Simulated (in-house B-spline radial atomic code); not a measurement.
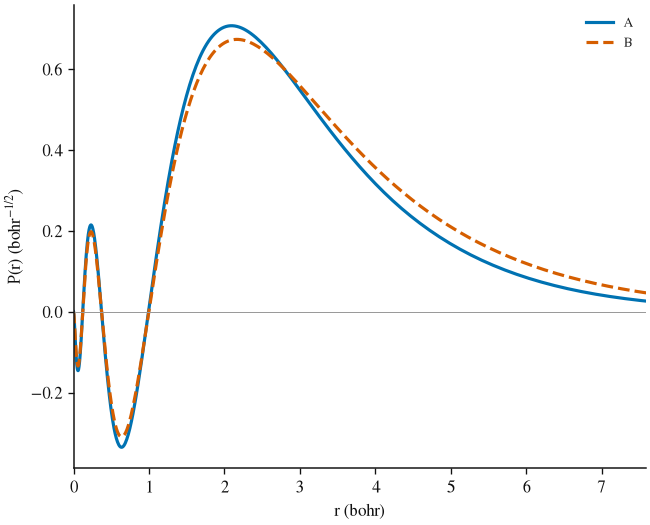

Atomic tellurium (Te) was computed in two configurations: [Kr] 4d10 5s1 5p4 6s1 (high spin); [Kr] 4d10 5s2 5p4 (high spin). Computed with an in-house B-spline radial code: scalar-relativistic (spin-free one-electron X2C) PBE, spin-polarised, spherical fractional occupations, Fermi nucleus, basis-set limit. Radial functions and radii carry no picture-change correction.

The plot shows P(r) = r R(r) of the 5p down orbital in both runs.

Question: Assign A and B.

Answer: A is [Kr] 4d10 5s1 5p4 6s1 (high spin) (⟨r⟩ = 2.53 bohr, eigenvalue −8.20 eV); B is [Kr] 4d10 5s2 5p4 (high spin) (⟨r⟩ = 2.71 bohr, eigenvalue −5.20 eV). The orbital is smaller where the other electrons screen the nucleus less.

Time and hardware: of two timed runs behind this, the shorter needed 0.32 s of wall time and the longer 0.33 s, on one thread (processor not recorded).
